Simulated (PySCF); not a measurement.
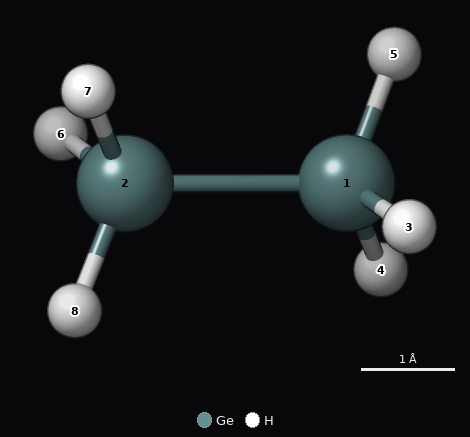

Figure 1. The starting structure (ball-and-stick view, seen on its broad side; atoms are numbered from 1 in the order of the input). Sticks mark near contacts.

## Ge2H6 (charge +1): geometry relaxation (part 1 of 2)

Ge2H6, charge +1, multiplicity 2, computed with HF/3-21G, UHF (PySCF 2.14.0).

The atoms were displaced at random from an optimised geometry. The geometry is that of the parent species in another charge or spin state. Figures and captions count atoms from 1; the log counts them from 0 in places.

**Output**
```
[file] SyntaxWarning: invalid escape sequence '\W'
  S = {(paw_set(r)[0], bool(re.search(r"spin_orbit\W+true|paw_fr", str((r.get("files") or {}).get("input") or "")) or re.search("(?i)spin.orbit\W+(value\W+)?(true|yes)|value\W+spin-orbit", json.dumps(r.get("inputs"), default=str)))) for r in records}

#|     Arguments passed to driver run_optimizer():      |#
customengine              <pyscf.geomopt.geometric_solver.PySCFEngine object>
maxiter                   80
----------------------------------------------------------
Custom engine selected.
Bonds will be generated from interatomic distances less than 1.20 times sum of covalent radii
24 internal coordinates being used (instead of 24 Cartesians)
Internal coordinate system (atoms numbered from 1):
Distance 1-2
Distance 1-3
Distance 1-4
Distance 1-5
Distance 2-6
Distance 2-7
Distance 2-8
Angle 2-1-3
Angle 2-1-4
Angle 2-1-5
Angle 3-1-4
Angle 3-1-5
Angle 4-1-5
Angle 1-2-6
Angle 1-2-7
Angle 1-2-8
Angle 6-2-7
Angle 6-2-8
Angle 7-2-8
Dihedral 3-1-2-6
Dihedral 3-1-2-7
Dihedral 3-1-2-8
Dihedral 4-1-2-6
Dihedral 4-1-2-7
Dihedral 4-1-2-8
Dihedral 5-1-2-6
Dihedral 5-1-2-7
Dihedral 5-1-2-8
Translation-X 1-8
Translation-Y 1-8
Translation-Z 1-8
Rotation-A 1-8
Rotation-B 1-8
Rotation-C 1-8
<class 'geometric.internal.Distance'> : 7
<class 'geometric.internal.Angle'> : 12
<class 'geometric.internal.Dihedral'> : 9
<class 'geometric.internal.TranslationX'> : 1
<class 'geometric.internal.TranslationY'> : 1
<class 'geometric.internal.TranslationZ'> : 1
<class 'geometric.internal.RotationA'> : 1
<class 'geometric.internal.RotationB'> : 1
<class 'geometric.internal.RotationC'> : 1
> ===== Optimization Info: ====
> Job type: Energy minimization
> Maximum number of optimization cycles: 80
> Initial / maximum trust radius (Angstrom): 0.100 / 0.300
> Convergence Criteria:
> Will converge when all 5 criteria are reached:
>  |Delta-E| < 1.00e-06
>  RMS-Grad  < 3.00e-04
>  Max-Grad  < 4.50e-04
>  RMS-Disp  < 1.20e-03
>  Max-Disp  < 1.80e-03
> === End Optimization Info ===

Geometry optimization cycle 1
Cartesian coordinates (Angstrom)
 Atom        New coordinates             dX        dY        dZ
  Ge  -0.569277   0.259988  -1.028344    0.000000  0.000000  0.000000
  Ge   0.539902  -0.303654   1.042973    0.000000  0.000000  0.000000
   H  -0.363626  -0.835153  -2.063799    0.000000  0.000000  0.000000
   H  -2.075078   0.437639  -0.752118    0.000000  0.000000  0.000000
   H  -0.048023   1.582257  -1.595653    0.000000  0.000000  0.000000
   H   0.394922   0.827672   2.076822    0.000000  0.000000  0.000000
   H   2.080171  -0.423583   0.790005    0.000000  0.000000  0.000000
   H   0.032216  -1.608518   1.636512    0.000000  0.000000 -0.000000

WARN: HOMO -0.347107769622151 >= LUMO -0.347107769622151

converged SCF energy = -4133.74819116083  <S^2> = 0.75425534  2S+1 = 2.0042508
--------------- SecondOrderUHF_Scanner gradients ---------------
         x                y                z
0 Ge     0.0455433310    -0.0261068019     0.0780853013
1 Ge    -0.0559419441     0.0155728525    -0.0808503675
2 H    -0.0088757473     0.0093205934    -0.0096749913
3 H    -0.0062029613     0.0050759063    -0.0154397277
4 H    -0.0102605495     0.0007524443    -0.0125139407
5 H     0.0113433189    -0.0045699481     0.0126745064
6 H     0.0131375688    -0.0021962346     0.0159090488
7 H     0.0112569836     0.0021511881     0.0118101707
----------------------------------------------
cycle 1: E = -4133.74819116  dE = -4133.75  norm(grad) = 0.143519
Step    0 : Gradient = 5.074e-02/9.954e-02 (rms/max) Energy = -4133.7481911608
Hessian Eigenvalues: 2.30000e-02 5.00000e-02 5.00000e-02 ... 1.60000e-01 1.60000e-01 1.60000e-01

Geometry optimization cycle 2
Cartesian coordinates (Angstrom)
 Atom        New coordinates             dX        dY        dZ
  Ge  -0.599952   0.283327  -1.093322   -0.030675  0.023339 -0.064977
  Ge   0.581335  -0.314469   1.110920    0.041433 -0.010815  0.067948
   H  -0.300606  -0.899266  -2.007630    0.063020 -0.064113  0.056169
   H  -2.054929   0.409473  -0.634208    0.020149 -0.028167  0.117910
   H   0.028559   1.604349  -1.526399    0.076582  0.022092  0.069254
   H   0.324416   0.887247   2.020021   -0.070506  0.059575 -0.056801
   H   2.049064  -0.405321   0.666416   -0.031107  0.018262 -0.123589
   H  -0.036680  -1.628692   1.570599   -0.068896 -0.020174 -0.065913
converged SCF energy = -4133.78472052327  <S^2> = 0.75276333  2S+1 = 2.0027614
--------------- SecondOrderUHF_Scanner gradients ---------------
         x                y                z
0 Ge     0.0255010976    -0.0131944767     0.0425234586
1 Ge    -0.0296884891     0.0090544065    -0.0439874678
2 H    -0.0031048477     0.0013885465    -0.0064229900
3 H    -0.0050022368     0.0025687971    -0.0051529572
4 H    -0.0037030980     0.0026284981    -0.0062427539
5 H     0.0052391566    -0.0001085338     0.0067713619
6 H     0.0067890547    -0.0003899584     0.0060130436
7 H     0.0039693626    -0.0019472795     0.0064983047
----------------------------------------------
cycle 2: E = -4133.78472052  dE = -0.0365294  norm(grad) = 0.0769351
Step    1 : Displace = 1.046e-01/1.287e-01 (rms/max) Trust = 1.000e-01 (=) Grad = 2.720e-02/5.384e-02 (rms/max) E (change) = -4133.7847205233 (-3.653e-02) Quality = 1.237
Hessian Eigenvalues: 2.30000e-02 5.00000e-02 5.00000e-02 ... 1.60000e-01 1.60000e-01 1.63097e-01

Geometry optimization cycle 3
Cartesian coordinates (Angstrom)
 Atom        New coordinates             dX        dY        dZ
  Ge  -0.656523   0.311726  -1.177707   -0.056571  0.028399 -0.084385
  Ge   0.656632  -0.330044   1.208778    0.075297 -0.015575  0.097857
   H  -0.231078  -0.947725  -1.889211    0.069528 -0.048460  0.118420
   H  -2.007728   0.369630  -0.509724    0.047202 -0.039843  0.124484
   H   0.110453   1.589457  -1.412116    0.081894 -0.014892  0.114283
   H   0.233922   0.935533   1.913749   -0.090494  0.048286 -0.106272
   H   2.003714  -0.389135   0.532801   -0.045350  0.016187 -0.133615
   H  -0.118186  -1.602794   1.439826   -0.081506  0.025898 -0.130773
converged SCF energy = -4133.79870031026  <S^2> = 0.75596638  2S+1 = 2.0059575
--------------- SecondOrderUHF_Scanner gradients ---------------
         x                y                z
0 Ge     0.0019862801    -0.0012112104     0.0033154039
1 Ge    -0.0016665132     0.0002662229    -0.0029377479
2 H     0.0013146303     0.0006607895     0.0036730328
3 H     0.0033480613    -0.0008805033     0.0026246790
4 H     0.0009443119    -0.0018975057     0.0029656870
5 H    -0.0014753161    -0.0001504651    -0.0036504096
6 H    -0.0034538737     0.0010668662    -0.0027968759
7 H    -0.0009975808     0.0021458059    -0.0031937692
----------------------------------------------
cycle 3: E = -4133.79870031  dE = -0.0139798  norm(grad) = 0.0113099
Step    2 : Displace = 1.385e-01/1.560e-01 (rms/max) Trust = 1.414e-01 (+) Grad = 3.999e-03/4.571e-03 (rms/max) E (change) = -4133.7987003103 (-1.398e-02) Quality = 0.878
Hessian Eigenvalues: 2.30000e-02 5.00000e-02 5.00000e-02 ... 1.60000e-01 1.62003e-01 2.10253e-01

Geometry optimization cycle 4
Cartesian coordinates (Angstrom)
 Atom        New coordinates             dX        dY        dZ
  Ge  -0.676920   0.321139  -1.211040   -0.020397  0.009413 -0.033333
  Ge   0.674226  -0.336749   1.236657    0.017594 -0.006705  0.027879
   H  -0.288839  -0.919358  -1.985467   -0.057762  0.028367 -0.096257
   H  -2.065129   0.397001  -0.614573   -0.057401  0.027372 -0.104849
   H   0.054260   1.611903  -1.505873   -0.056193  0.022446 -0.093757
   H   0.291766   0.905237   2.009928    0.057844 -0.030296  0.096178
   H   2.060593  -0.417206   0.639264    0.056880 -0.028071  0.106463
   H  -0.058751  -1.625320   1.537501    0.059435 -0.022526  0.097675
converged SCF energy = -4133.80206657244  <S^2> = 0.75387266  2S+1 = 2.0038689
--------------- SecondOrderUHF_Scanner gradients ---------------
         x                y                z
0 Ge     0.0038714047    -0.0015894613     0.0065630021
1 Ge    -0.0036295049     0.0018783223    -0.0067422124
2 H    -0.0000391869     0.0003260996     0.0001188409
3 H     0.0005964813    -0.0000717903     0.0000626449
4 H    -0.0002775682    -0.0004246303    -0.0000521111
5 H     0.0001574417    -0.0005946776    -0.0002293858
6 H    -0.0009500003     0.0001026560     0.0001491770
7 H     0.0002709326     0.0003734815     0.0001300444
----------------------------------------------
cycle 4: E = -4133.80206657  dE = -0.00336626  norm(grad) = 0.0111843
Step    3 : Displace = 1.037e-01/1.241e-01 (rms/max) Trust = 2.000e-01 (+) Grad = 3.954e-03/7.884e-03 (rms/max) E (change) = -4133.8020665724 (-3.366e-03) Quality = 1.157
Hessian Eigenvalues: 2.29999e-02 4.44230e-02 5.00000e-02 ... 1.60000e-01 1.62218e-01 2.36135e-01

Geometry optimization cycle 5
Cartesian coordinates (Angstrom)
 Atom        New coordinates             dX        dY        dZ
  Ge  -0.703089   0.331496  -1.248780   -0.026170  0.010357 -0.037740
  Ge   0.701950  -0.345879   1.275853    0.027725 -0.009130  0.039196
   H  -0.311913  -0.911230  -2.020598   -0.023073  0.008128 -0.035130
   H  -2.095813   0.408065  -0.659435   -0.030684  0.011064 -0.044862
   H   0.034833   1.621444  -1.538226   -0.019427  0.009541 -0.032353
   H   0.311411   0.897510   2.046334    0.019645 -0.007727  0.036407
   H   2.092846  -0.431022   0.682846    0.032253 -0.013816  0.043582
   H  -0.039020  -1.633737   1.568402    0.019731 -0.008417  0.030901
converged SCF energy = -4133.80308568847  <S^2> = 0.75373309  2S+1 = 2.0037296
--------------- SecondOrderUHF_Scanner gradients ---------------
         x                y                z
0 Ge     0.0018498014    -0.0006682201     0.0032659668
1 Ge    -0.0016710897     0.0011283446    -0.0031581178
2 H    -0.0000109220    -0.0000807352    -0.0002937158
3 H    -0.0002054606    -0.0000532122     0.0000039071
4 H     0.0000363721     0.0000963708    -0.0002875435
5 H    -0.0001938826    -0.0000734339     0.0002977056
6 H     0.0002472194    -0.0001932375    -0.0001389787
7 H    -0.0000520380    -0.0001558764     0.0003107763
----------------------------------------------
cycle 5: E = -4133.80308569  dE = -0.00101912  norm(grad) = 0.00540171
Step    4 : Displace = 4.656e-02/5.589e-02 (rms/max) Trust = 2.828e-01 (+) Grad = 1.910e-03/3.812e-03 (rms/max) E (change) = -4133.8030856885 (-1.019e-03) Quality = 1.370
Hessian Eigenvalues: 2.29990e-02 2.62189e-02 5.00000e-02 ... 1.60292e-01 1.62515e-01 2.38029e-01

Geometry optimization cycle 6
Cartesian coordinates (Angstrom)
 Atom        New coordinates             dX        dY        dZ
  Ge  -0.721564   0.338436  -1.276216   -0.018474  0.006940 -0.027436
  Ge   0.719981  -0.352958   1.302620    0.018030 -0.007079  0.026767
   H  -0.325862  -0.906399  -2.040309   -0.013949  0.004831 -0.019712
   H  -2.112882   0.415392  -0.687089   -0.017069  0.007327 -0.027655
   H   0.022652   1.626012  -1.555066   -0.012182  0.004568 -0.016840
   H   0.325987   0.892559   2.065658    0.014576 -0.004951  0.019324
   H   2.109138  -0.437602   0.711353    0.016291 -0.006580  0.028507
   H  -0.026244  -1.638793   1.585448    0.012776 -0.005056  0.017046
converged SCF energy = -4133.80333718457  <S^2> = 0.75374092  2S+1 = 2.0037374
--------------- SecondOrderUHF_Scanner gradients ---------------
         x                y                z
0 Ge     0.0002034100    -0.0000170520     0.0007075861
1 Ge     0.0001540336     0.0004472227    -0.0007872678
2 H    -0.0000171046     0.0000484848    -0.0000218038
3 H     0.0001239195    -0.0000695744    -0.0000920034
4 H     0.0000031166    -0.0001077877    -0.0000456916
5 H    -0.0000974909    -0.0002306950     0.0000093470
6 H    -0.0003891573    -0.0001177811     0.0001490399
7 H     0.0000192731     0.0000471828     0.0000807936
----------------------------------------------
cycle 6: E = -4133.80333718  dE = -0.000251496  norm(grad) = 0.00130032
Step    5 : Displace = 2.875e-02/3.380e-02 (rms/max) Trust = 3.000e-01 (+) Grad = 4.597e-04/9.184e-04 (rms/max) E (change) = -4133.8033371846 (-2.515e-04) Quality = 1.170
Hessian Eigenvalues: 2.10745e-02 2.30033e-02 5.00000e-02 ... 1.60357e-01 1.62797e-01 2.37518e-01

Geometry optimization cycle 7
Cartesian coordinates (Angstrom)
 Atom        New coordinates             dX        dY        dZ
  Ge  -0.725782   0.339881  -1.283168   -0.004219  0.001444 -0.006952
  Ge   0.723661  -0.355324   1.309811    0.003680 -0.002366  0.007192
   H  -0.329185  -0.905708  -2.045662   -0.003323  0.000691 -0.005352
   H  -2.117414   0.417597  -0.693657   -0.004532  0.002206 -0.006567
   H   0.019613   1.627647  -1.559241   -0.003038  0.001635 -0.004175
   H   0.329780   0.892269   2.070547    0.003793 -0.000291  0.004889
   H   2.114316  -0.438586   0.717888    0.005178 -0.000984  0.006536
   H  -0.023782  -1.641128   1.589878    0.002462 -0.002335  0.004430
converged SCF energy = -4133.80335007012  <S^2> = 0.75374755  2S+1 = 2.003744
--------------- SecondOrderUHF_Scanner gradients ---------------
         x                y                z
0 Ge     0.0000044003     0.0000201201     0.0000727202
1 Ge    -0.0000390539     0.0000956054    -0.0000410297
2 H     0.0000106953    -0.0000176066    -0.0000085000
3 H    -0.0000455346    -0.0000253524     0.0000044532
4 H     0.0000447006     0.0000036526    -0.0000024982
5 H    -0.0000858355     0.0000110034     0.0000393825
6 H     0.0001458287    -0.0000669466    -0.0000801291
7 H    -0.0000352009    -0.0000204759     0.0000156011
----------------------------------------------
cycle 7: E = -4133.80335007  dE = -1.28855e-05  norm(grad) = 0.000257724
Step    6 : Displace = 7.220e-03/8.416e-03 (rms/max) Trust = 3.000e-01 (=) Grad = 9.112e-05/1.794e-04 (rms/max) E (change) = -4133.8033500701 (-1.289e-05) Quality = 1.070
Hessian Eigenvalues: 1.86324e-02 2.30056e-02 5.00000e-02 ... 1.61433e-01 1.64424e-01 2.38805e-01

Geometry optimization cycle 8
Cartesian coordinates (Angstrom)
 Atom        New coordinates             dX        dY        dZ
  Ge  -0.726139   0.340023  -1.284191   -0.000356  0.000142 -0.001024
  Ge   0.723909  -0.355796   1.310789    0.000249 -0.000472  0.000978
   H  -0.329732  -0.905555  -2.046645   -0.000548  0.000154 -0.000983
   H  -2.117516   0.418016  -0.694493   -0.000102  0.000419 -0.000836
   H   0.018915   1.627917  -1.560117   -0.000699  0.000270 -0.000876
   H   0.330887   0.892051   2.071206    0.001107 -0.000217  0.000659
   H   2.114041  -0.438325   0.719103   -0.000274  0.000261  0.001215
   H  -0.023159  -1.641684   1.590744    0.000624 -0.000556  0.000867
converged SCF energy = -4133.80335046998  <S^2> = 0.75374326  2S+1 = 2.0037398
--------------- SecondOrderUHF_Scanner gradients ---------------
         x                y                z
0 Ge    -0.0000304973     0.0000182320     0.0000061271
1 Ge     0.0000895760     0.0000384152    -0.0000238285
2 H    -0.0000009489    -0.0000021155     0.0000019227
3 H     0.0000073337    -0.0000098457    -0.0000156859
4 H     0.0000092012    -0.0000076634     0.0000081203
5 H    -0.0000151335    -0.0000156896    -0.0000030279
6 H    -0.0000570107    -0.0000182488     0.0000249720
7 H    -0.0000025204    -0.0000030840     0.0000014003
----------------------------------------------
cycle 8: E = -4133.80335047  dE = -3.99859e-07  norm(grad) = 0.000129196
```

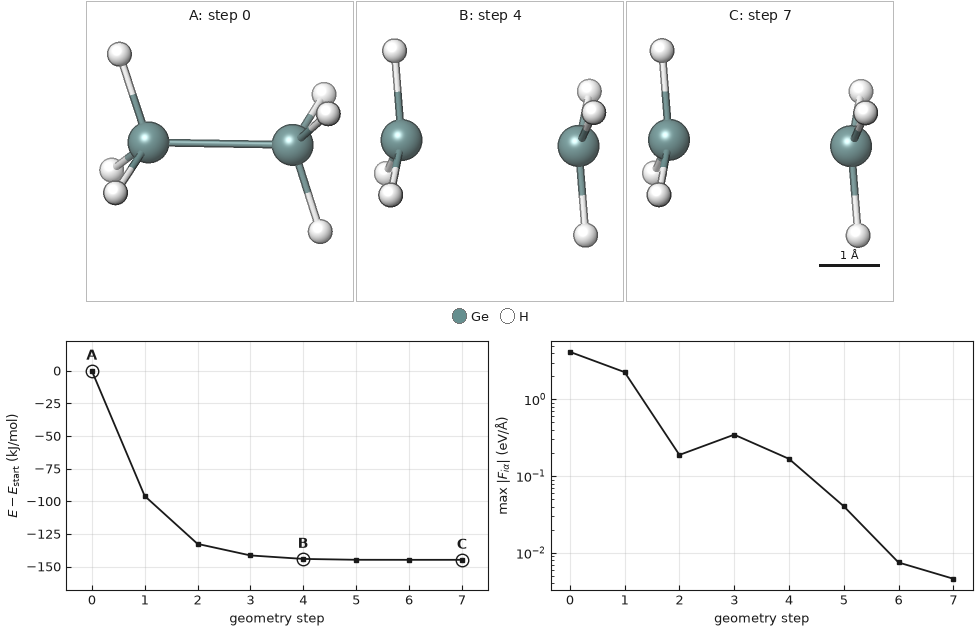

Figure 2. Frames of the relaxation (ball-and-stick view, seen at a tilt) above the curves, on which the letters mark them (steps are counted from 0).

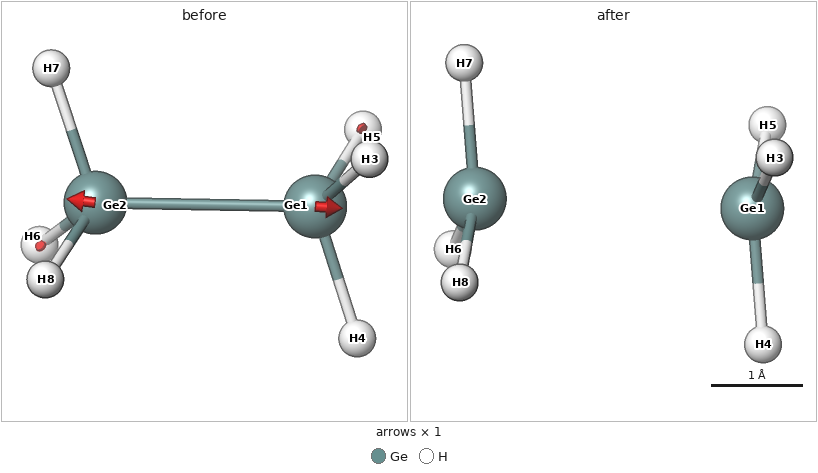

Figure 3. Before (left) and after (right) the relaxation, at one scale (ball-and-stick view, seen at a tilt). The red arrows give the displacements, at true length. Over 7 geometry steps the energy falls by 144.8 kJ/mol. The largest force component goes from 4.2 to 0.0046 eV/Å. The largest move after the best rigid fit is that of Ge2, 0.33 Å. Largest moves by element: Ge 0.33 Å, H 0.09 Å. Among the contacts that change: Ge1–Ge2 2.416 → 3.053 Å, Ge2–H7 1.566 → 1.513 Å, Ge1–H4 1.541 → 1.513 Å, Ge1–H5 1.530 → 1.513 Å. Among the angles that change: H6–Ge2–H7 104.9° → 118.7°, H4–Ge1–H5 107.4° → 118.7°, H3–Ge1–H5 108.9° → 118.7°. (Atoms are counted from 1 in the order of the input.)

Time and hardware: the PySCF run behind this (8 atoms in its input) took 25 s on one thread of Intel Xeon 6975P-C (Granite Rapids). The host was shared with other jobs.
